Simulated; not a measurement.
## Electronic structure of C$_{3}$H$_{8}$O$_{2}$Si (SMILES CC(C)O[Si]O) in real space

Input file:

```
crystal:
  periodic: [false, false, false]
  atoms:
    - {symbol: C, position_ang: [-0.334417, -1.256205, -0.992443]}
    - {symbol: C, position_ang: [0.084866, -0.476456, 0.234972]}
    - {symbol: C, position_ang: [1.582183, -0.269908, 0.310658]}
    - {symbol: O, position_ang: [-0.551700, 0.798168, 0.206540]}
    - {symbol: Si, position_ang: [-1.610664, 1.323385, 1.365381]}
    - {symbol: O, position_ang: [-1.966304, 2.812153, 0.762242]}
    - {symbol: H, position_ang: [-1.417290, -1.393529, -1.011809]}
    - {symbol: H, position_ang: [-0.039924, -0.720050, -1.897953]}
    - {symbol: H, position_ang: [0.138435, -2.240904, -1.003023]}
    - {symbol: H, position_ang: [-0.245114, -1.021191, 1.132612]}
    - {symbol: H, position_ang: [2.102598, -1.230130, 0.332496]}
    - {symbol: H, position_ang: [1.929092, 0.293155, -0.559257]}
    - {symbol: H, position_ang: [1.850369, 0.288106, 1.209847]}
    - {symbol: H, position_ang: [-1.535233, 3.064204, -0.061664]}
basis:
  gaussian: {orbitals: def2-TZVPP}
hamiltonian: {xc: pbe0, dispersion: d4}
output: {orbitals: {seedname: orbitals}}
```

Command:

```sh
dft run in.yaml --threads 4 --pin off --events-out ev --progress --plain --max-ram 11315MiB
```

Geometry: PBE0-D4/def2-TZVP.

The calculation used RKS PBE0-D4/def2-TZVPP.

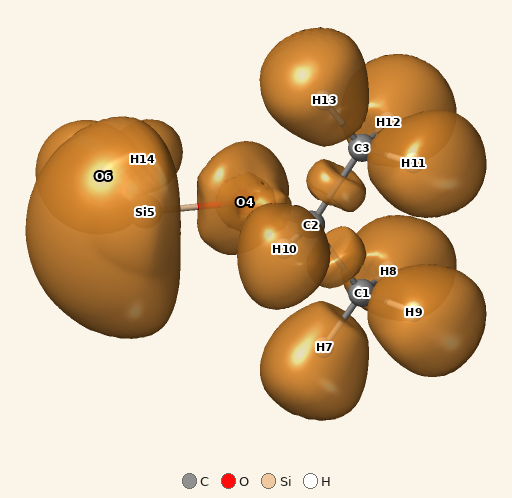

Figure 1. Isosurface of the electron localisation function at 0.75 (orange), seen at a tilt. Only the valence region is drawn (cores and ρ < 0.01 e/Å³ removed).

Identify the bonds, lone pairs and shells in this picture.

At this value the surface marks out two regions between bonded C–C atoms (shared pairs), seven regions around hydrogen nuclei, one region on O in which the atom's valence shell and bonds are merged, one lobe on Si, pointing away from the bonds (lone pairs) and one joined region spread over several atoms (H, O), in which their bonds and any lone pairs are merged.


C–O (1.43 Å): the ELF peaks at about 0.90 between the atoms; a polar covalent bond. C–C (1.51 Å): the ELF peaks at about 0.95 between the atoms: localised, covalent bonding.

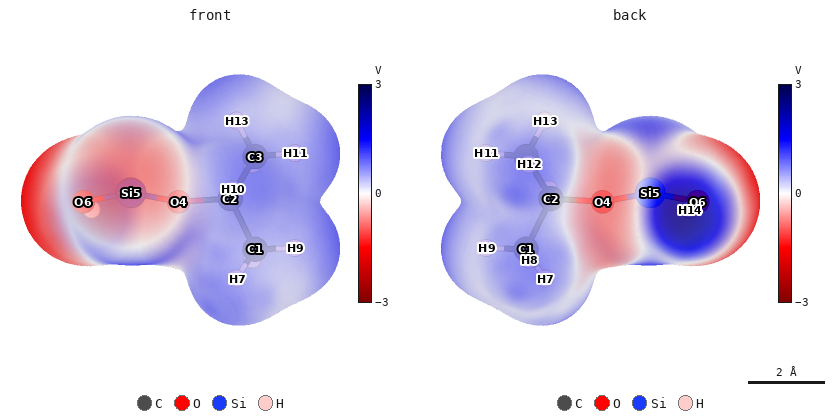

Figure 2. The molecular electrostatic potential painted on the density surface at 0.002 e/bohr³, seen from the front and from behind; red is negative and blue positive.

Where is the surface potential most negative and most positive?

The most negative region (about −1.4 V, or −32 kcal/mol for a unit charge) lies over O6, the most positive (about +2.3 V, or +53 kcal/mol for a unit charge) over H14. O6 is a likely acceptor of a hydrogen bond.

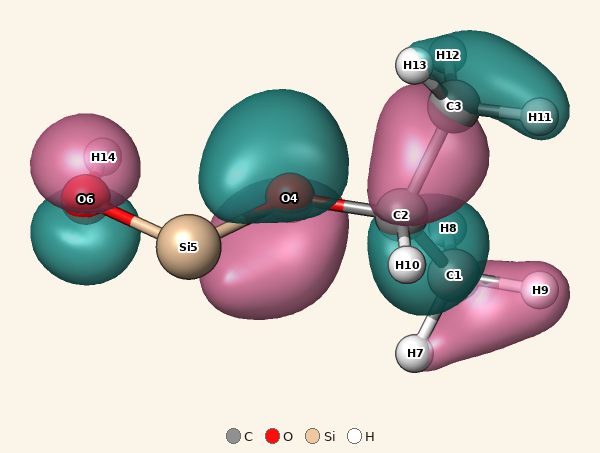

Figure 3. The HOMO−1 at ±0.1 Å⁻³ᐟ² (teal and pink are the two phases), seen at a tilt.

Describe this orbital and give its energy.

It lies mainly on O4 (about 45 %), O6 (about 10 %), C2 (about 10 %), C1 (about 10 %) and C3 (about 10 %). Its energy is −8.60 eV.

A run of the PBE0-D4/def2-TZVPP single point behind this (14 atoms in its input) took 4 s on 4 threads of Arm Neoverse V2. The host was shared with other jobs. The program was a development build.
